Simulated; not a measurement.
# Geometry relaxation, with input and output: GaH$_{3}$

GaH$_{3}$, computed with RKS B3LYP-D4/def2-SVP.

It belongs to a series of runs on one base structure; here: end point B relaxed. Figures and captions count atoms from 1; the log counts them from 0 in places.

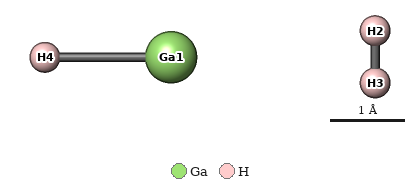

Figure 1. The input geometry (ball-and-stick view, seen on its broad side; atoms are numbered from 1 in the order of the input). Sticks mark near contacts. Bond lengths as drawn: Ga–H 1.71 Å and H–H 0.71 Å.

### Summary

- outcome: converged
- total energy: −52419.9733 eV
- mean-field energy: −52419.9401 eV
- largest force (length of the vector) at the end: 0.027 eV/Å
- hardware: 1 thread of Arm Neoverse V2, 24 GiB of memory available, shared host
- wall time: 13 s
- peak memory: 0.091 GiB

### The input
```yaml
crystal:
  periodic: [false, false, false]
  atoms:
    - { symbol: Ga, position_ang: [-0.430246, 0.002409, -0.250006] }
    - { symbol: H, position_ang: [1.781355, -0.000443, 1.440718] }
    - { symbol: H, position_ang: [2.138436, -0.000443, 0.823089] }
    - { symbol: H, position_ang: [-1.910945, -0.001523, -1.102301] }
basis:
  gaussian: { orbitals: def2-SVP }
hamiltonian:
  xc: b3lyp
  dispersion: d4
relax:
  f_tol: 0.03
  max_steps: 50
output:
  orbitals: {}
```

Launch command:
```bash
dft run input.yaml --threads 1 --pin off --max-ram 2048MiB --backend cpu --events-out ev --progress --plain --runs-dir out
```

### What the program printed
```
The last accepted step is kept in [file] (removed where the run ends without a failure and the disk answers)
Engine: dft, aarch64-unknown-linux-gnu
Functional definition: B3LYP
  parameter a0 = 0.2
  parameter ax = 0.72
  parameter ac = 0.81
  exchange = (1 - a0 - ax)*slater_x + ax*b88_x + a0*exact_x
  correlation = (1 - ac)*vwn_rpa_c + ac*lyp_c
496 factors; integrals over basis functions are off by at most 2.4e-4 eV
mean field evaluation 1: about -52418.7696 eV, gradient 1.8e1 eV
mean field evaluation 2: about -52419.0954 eV, gradient 1.8e1 eV
mean field evaluation 4: about -52419.5666 eV, gradient 3.8e-1 eV
mean field evaluation 8: about -52419.5673 eV, gradient 3.7e-3 eV
mean field -52419.56730700 eV, -1926.3835672735 hartree, gradient 4.8e-5 eV, S^2 0.000000; 0 other end points of the search recorded, 0 dependent functions left out
the calculation of the forces begins
reference -52419.56750770 eV, -1926.3835746489 hartree; 17, 17 occupied and 30, 30 virtual orbitals, 496 factors
relax step   1: F+E_penalty+E_count = -52419.62705726 eV  Δ(F+E_penalty+E_count) = +0.000e0 eV  max|allowed force component| = 1.688e0 eV/Å  Δτ_max = 0.0000 Å  (21 SCF iters, accepted)
these checks for a lower state are left out or cut short: starts, cluster_reference, orbital_swaps, neighbouring_geometries, increment
496 factors; integrals over basis functions are off by at most 2.7e-4 eV
mean field evaluation 16: about -52419.8043 eV, gradient 3.8e-2 eV
mean field -52419.80428855 eV, -1926.3922761845 hartree, gradient 3.7e-5 eV, S^2 0.000000; 0 other end points of the search recorded, 0 dependent functions left out
[... from here on the field's lines of each further geometry are left out, up to the last ...]
relax step   2: F+E_penalty+E_count = -52419.85897580 eV  Δ(F+E_penalty+E_count) = -2.319e-1 eV  max|allowed force component| = 2.837e-1 eV/Å  Δτ_max = 0.1947 Å  (22 SCF iters, accepted)
relax step   3: F+E_penalty+E_count = -52419.94114720 eV  Δ(F+E_penalty+E_count) = -8.217e-2 eV  max|allowed force component| = 1.971e-1 eV/Å  Δτ_max = 0.2000 Å  (22 SCF iters, accepted)
relax step   4: F+E_penalty+E_count = -52419.96640110 eV  Δ(F+E_penalty+E_count) = -2.525e-2 eV  max|allowed force component| = 3.845e-2 eV/Å  Δτ_max = 0.2000 Å  (22 SCF iters, accepted)
relax step   5: F+E_penalty+E_count = -52419.96941332 eV  Δ(F+E_penalty+E_count) = -3.012e-3 eV  max|allowed force component| = 9.672e-3 eV/Å  Δτ_max = 0.0753 Å  (20 SCF iters, accepted)
relax step   6: F+E_penalty+E_count = -52419.97078322 eV  Δ(F+E_penalty+E_count) = -1.370e-3 eV  max|allowed force component| = 2.903e-2 eV/Å  Δτ_max = 0.0752 Å  (20 SCF iters, accepted)
relax step   7: F+E_penalty+E_count = -52419.97116918 eV  Δ(F+E_penalty+E_count) = -3.860e-4 eV  max|allowed force component| = 3.584e-2 eV/Å  Δτ_max = 0.0491 Å  (18 SCF iters, accepted)
relax step   8: F+E_penalty+E_count = -52419.97143454 eV  Δ(F+E_penalty+E_count) = -2.654e-4 eV  max|allowed force component| = 1.029e-2 eV/Å  Δτ_max = 0.0507 Å  (20 SCF iters, accepted)
relax step   9: F+E_penalty+E_count = -52419.97151762 eV  Δ(F+E_penalty+E_count) = -8.309e-5 eV  max|allowed force component| = 3.135e-2 eV/Å  Δτ_max = 0.0257 Å  (22 SCF iters, accepted)
relax step  10: F+E_penalty+E_count = -52419.97156781 eV  Δ(F+E_penalty+E_count) = -5.018e-5 eV  max|allowed force component| = 4.218e-3 eV/Å  Δτ_max = 0.0167 Å  (18 SCF iters, accepted)
relax step  11: F+E_penalty+E_count = -52419.97164338 eV  Δ(F+E_penalty+E_count) = -7.557e-5 eV  max|allowed force component| = 6.995e-3 eV/Å  Δτ_max = 0.0222 Å  (18 SCF iters, accepted)
relax step  12: F+E_penalty+E_count = -52419.97174639 eV  Δ(F+E_penalty+E_count) = -1.030e-4 eV  max|allowed force component| = 4.990e-3 eV/Å  Δτ_max = 0.0163 Å  (21 SCF iters, accepted)
relax step  13: F+E_penalty+E_count = -52419.97189392 eV  Δ(F+E_penalty+E_count) = -1.475e-4 eV  max|allowed force component| = 6.636e-3 eV/Å  Δτ_max = 0.0148 Å  (21 SCF iters, accepted)
relax step  14: F+E_penalty+E_count = -52419.97209381 eV  Δ(F+E_penalty+E_count) = -1.999e-4 eV  max|allowed force component| = 9.771e-3 eV/Å  Δτ_max = 0.0141 Å  (21 SCF iters, accepted)
relax step  15: F+E_penalty+E_count = -52419.97235039 eV  Δ(F+E_penalty+E_count) = -2.566e-4 eV  max|allowed force component| = 1.293e-2 eV/Å  Δτ_max = 0.0188 Å  (21 SCF iters, accepted)
relax step  16: F+E_penalty+E_count = -52419.97266786 eV  Δ(F+E_penalty+E_count) = -3.175e-4 eV  max|allowed force component| = 1.582e-2 eV/Å  Δτ_max = 0.0237 Å  (21 SCF iters, accepted)
the calculation of the forces begins
reference -52419.94013985 eV, -1926.3972686279 hartree; 17, 17 occupied and 30, 30 virtual orbitals, 496 factors
relax step  17: F+E_penalty+E_count = -52419.97305075 eV  Δ(F+E_penalty+E_count) = -3.829e-4 eV  max|allowed force component| = 2.065e-2 eV/Å  Δτ_max = 0.0280 Å  (21 SCF iters, accepted)
```

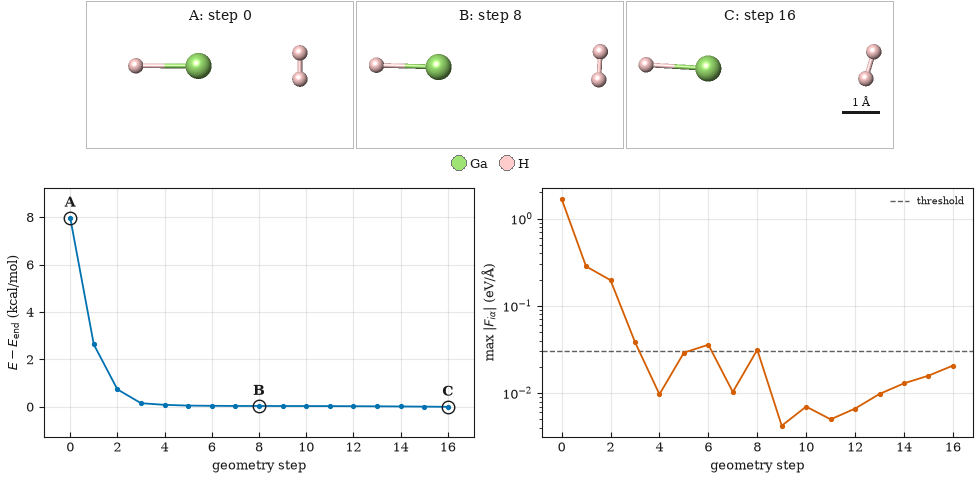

Figure 2. Frames of the relaxation (ball-and-stick view, seen on its broad side) above the curves, on which the letters mark them (the first geometry is step 0 here and step 1 in the log).

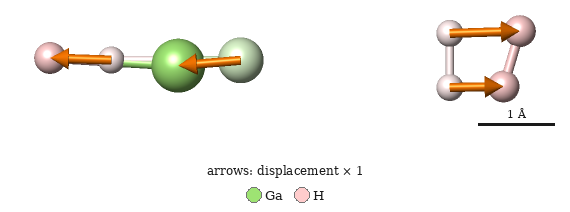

Figure 3. Start (faint) and end (solid) with the displacements as orange arrows, at true length (ball-and-stick view, seen on its broad side). The two geometries are laid on each other by the best rigid fit. The energy falls by 7.98 kcal/mol in 16 geometry steps. The largest force component goes from 1.7 to 0.021 eV/Å. H2 moves most after the best rigid fit: 0.92 Å. By element the largest moves are H 0.92 Å, Ga 0.83 Å. Among the contacts that change: H2–H3 0.713 → 0.761 Å, Ga1–H4 1.708 → 1.694 Å. (Atoms are counted from 1 in the order of the input.)

```
496 factors; integrals over basis functions are off by at most 3.0e-4 eV
mean field -52419.93991996 eV, -1926.3972605472 hartree, gradient 2.0e-5 eV, S^2 0.000000; 1 other end points of the search recorded, 0 dependent functions left out
the calculation of the forces begins
reference -52419.94013985 eV, -1926.3972686279 hartree; 17, 17 occupied and 30, 30 virtual orbitals, 496 factors
Total energy: -52419.97327063 eV, -1926.3984861617 hartree
Atom 0 at    -1.111328     0.006399    -0.720659 Å, force    -0.003097     0.000002    -0.007913 eV/Å
Atom 1 at     2.570193    -0.001959     1.924662 Å, force     0.015268    -0.000026    -0.018620 eV/Å
Atom 2 at     2.747044    -0.000703     1.184193 Å, force    -0.017805     0.000014     0.020651 eV/Å
Atom 3 at    -2.627309    -0.003738    -1.476696 Å, force     0.005634     0.000010     0.005882 eV/Å
Dipole moment:     0.074038     0.000438     0.036405 e Å
```

### Trajectory as extended XYZ (Å, eV, eV/Å), 17 frames, from step=1 to step=17
```
4
Properties=species:S:1:pos:R:3:forces:R:3 step=1 energy=-52419.62706
Ga   -0.4302    0.0024   -0.2500   -0.6893   0.0021  -0.3996
H     1.7814   -0.0004    1.4407   -0.5042  -0.0007   1.6881
H     2.1384   -0.0004    0.8231    1.2107  -0.0006  -1.2792
H    -1.9109   -0.0015   -1.1023   -0.0172  -0.0008  -0.0093
4
Properties=species:S:1:pos:R:3:forces:R:3 step=2 energy=-52419.85898
Ga   -0.5986    0.0032   -0.3478   -0.0411   0.0019  -0.0252
H     1.9238   -0.0006    1.5451    0.0304  -0.0003   0.2837
H     2.2997   -0.0006    0.8944    0.2603  -0.0003  -0.1153
H    -2.0463   -0.0019   -1.1802   -0.2495  -0.0013  -0.1432
4
Properties=species:S:1:pos:R:3:forces:R:3 step=3 energy=-52419.94115
Ga   -0.7626    0.0037   -0.4430    0.0315   0.0009   0.0174
H     2.0921   -0.0008    1.6438   -0.0493  -0.0001   0.1971
H     2.4688   -0.0008    0.9907    0.1453  -0.0001  -0.1414
H    -2.2196   -0.0021   -1.2800   -0.1275  -0.0007  -0.0731
4
Properties=species:S:1:pos:R:3:forces:R:3 step=4 energy=-52419.96640
Ga   -0.9276    0.0043   -0.5389    0.0149   0.0003   0.0082
H     2.2600   -0.0009    1.7449    0.0213   0.0000  -0.0092
H     2.6390   -0.0009    1.0853    0.0022   0.0000   0.0230
H    -2.3929   -0.0025   -1.3798   -0.0385  -0.0002  -0.0220
4
Properties=species:S:1:pos:R:3:forces:R:3 step=5 energy=-52419.96941
Ga   -0.9888    0.0047   -0.5749   -0.0097   0.0001  -0.0059
H     2.3240   -0.0010    1.7817    0.0056   0.0000   0.0051
H     2.7017   -0.0010    1.1219    0.0065   0.0000   0.0020
H    -2.4582   -0.0027   -1.4172   -0.0024  -0.0001  -0.0013
4
Properties=species:S:1:pos:R:3:forces:R:3 step=6 energy=-52419.97078
Ga   -1.0510    0.0051   -0.6114   -0.0290  -0.0001  -0.0169
H     2.3881   -0.0011    1.8191    0.0060   0.0000  -0.0036
H     2.7649   -0.0011    1.1584   -0.0008   0.0000   0.0068
H    -2.5235   -0.0029   -1.4546    0.0238   0.0001   0.0138
4
Properties=species:S:1:pos:R:3:forces:R:3 step=7 energy=-52419.97117
Ga   -1.0923    0.0054   -0.6358   -0.0358  -0.0001  -0.0208
H     2.4303   -0.0012    1.8440    0.0140   0.0000  -0.0208
H     2.8067   -0.0012    1.1823   -0.0115   0.0000   0.0224
H    -2.5661   -0.0031   -1.4790    0.0333   0.0001   0.0192
4
Properties=species:S:1:pos:R:3:forces:R:3 step=8 energy=-52419.97143
Ga   -1.1360    0.0056   -0.6616    0.0096   0.0001   0.0052
H     2.4725   -0.0012    1.8680   -0.0010   0.0000   0.0035
H     2.8472   -0.0012    1.2063    0.0016   0.0000  -0.0030
H    -2.6051   -0.0032   -1.5012   -0.0103  -0.0001  -0.0057
4
Properties=species:S:1:pos:R:3:forces:R:3 step=9 energy=-52419.97152
Ga   -1.1232    0.0056   -0.6838    0.0049   0.0001   0.0007
H     2.4855   -0.0015    1.8809    0.0191   0.0000  -0.0303
H     2.8295   -0.0009    1.2015   -0.0188   0.0000   0.0313
H    -2.6132   -0.0032   -1.4871   -0.0051  -0.0001  -0.0018
4
Properties=species:S:1:pos:R:3:forces:R:3 step=10 energy=-52419.97157
Ga   -1.1350    0.0058   -0.6922    0.0018   0.0001  -0.0009
H     2.5002   -0.0015    1.8890    0.0015   0.0000   0.0042
H     2.8398   -0.0009    1.2086   -0.0017   0.0000  -0.0033
H    -2.6264   -0.0033   -1.4939   -0.0016   0.0000   0.0001
4
Properties=species:S:1:pos:R:3:forces:R:3 step=11 energy=-52419.97164
Ga   -1.1446    0.0059   -0.7016    0.0004   0.0001  -0.0021
H     2.5192   -0.0016    1.9004    0.0010   0.0000   0.0070
H     2.8424   -0.0009    1.2121   -0.0016   0.0000  -0.0061
H    -2.6383   -0.0034   -1.4994    0.0003   0.0000   0.0013
4
Properties=species:S:1:pos:R:3:forces:R:3 step=12 energy=-52419.97175
Ga   -1.1479    0.0061   -0.7078   -0.0002   0.0000  -0.0030
H     2.5333   -0.0016    1.9088    0.0029   0.0000   0.0050
H     2.8372   -0.0009    1.2116   -0.0039   0.0000  -0.0040
H    -2.6440   -0.0035   -1.5011    0.0011   0.0000   0.0020
4
Properties=species:S:1:pos:R:3:forces:R:3 step=13 energy=-52419.97189
Ga   -1.1481    0.0062   -0.7130   -0.0008   0.0000  -0.0039
H     2.5462   -0.0017    1.9161    0.0054   0.0000   0.0018
H     2.8277   -0.0009    1.2095   -0.0066   0.0000  -0.0007
H    -2.6472   -0.0035   -1.5010    0.0021   0.0000   0.0028
4
Properties=species:S:1:pos:R:3:forces:R:3 step=14 energy=-52419.97209
Ga   -1.1451    0.0063   -0.7173   -0.0016   0.0000  -0.0049
H     2.5574   -0.0018    1.9220    0.0081   0.0000  -0.0029
H     2.8141   -0.0009    1.2058   -0.0098   0.0000   0.0041
H    -2.6478   -0.0036   -1.4989    0.0033   0.0000   0.0037
4
Properties=species:S:1:pos:R:3:forces:R:3 step=15 energy=-52419.97235
Ga   -1.1382    0.0063   -0.7202   -0.0023   0.0000  -0.0060
H     2.5656   -0.0018    1.9256    0.0109   0.0000  -0.0085
H     2.7961   -0.0008    1.2004   -0.0129   0.0000   0.0100
H    -2.6449   -0.0037   -1.4943    0.0043   0.0000   0.0046
4
Properties=species:S:1:pos:R:3:forces:R:3 step=16 energy=-52419.97267
Ga   -1.1268    0.0064   -0.7212   -0.0028   0.0000  -0.0070
H     2.5697   -0.0019    1.9264    0.0134   0.0000  -0.0141
H     2.7736   -0.0008    1.1931   -0.0157   0.0000   0.0158
H    -2.6379   -0.0037   -1.4868    0.0051   0.0000   0.0053
4
Properties=species:S:1:pos:R:3:forces:R:3 step=17 energy=-52419.97305
Ga   -1.1113    0.0064   -0.7207   -0.0031   0.0000  -0.0079
H     2.5702   -0.0020    1.9247    0.0153   0.0000  -0.0186
H     2.7470   -0.0007    1.1842   -0.0178   0.0000   0.0207
H    -2.6273   -0.0037   -1.4767    0.0056   0.0000   0.0059
```

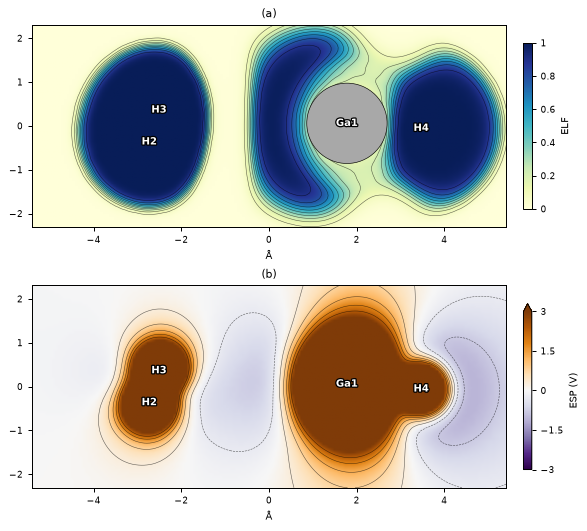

Figure 4. (a) electron localisation function; (b) molecular electrostatic potential on the molecular plane. Grey discs, where drawn, cover atomic cores. The section cuts through Ga and H sites. H–H (0.76 Å): the ELF peaks at about 1 between the atoms (a covalent bond by its length). Ga–H (1.69 Å): the ELF climbs to about 1 towards the hydrogen, as it does in any bond to H.

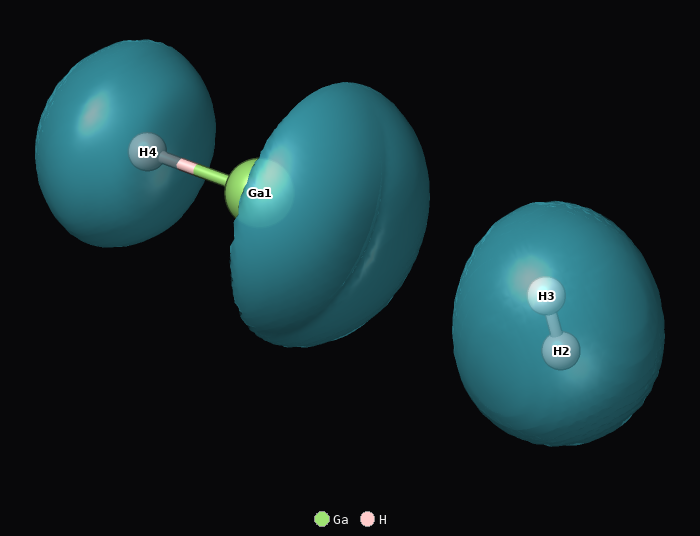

Figure 5. Isosurface of the electron localisation function at 0.9 (cyan), seen at an oblique angle. Core shells and regions of very low density are left out. Values along some short contacts: H–H (0.76 Å): the ELF peaks at about 1 between the atoms; a covalent bond by its length. Ga–H (1.69 Å): the ELF climbs to about 1 towards the hydrogen.
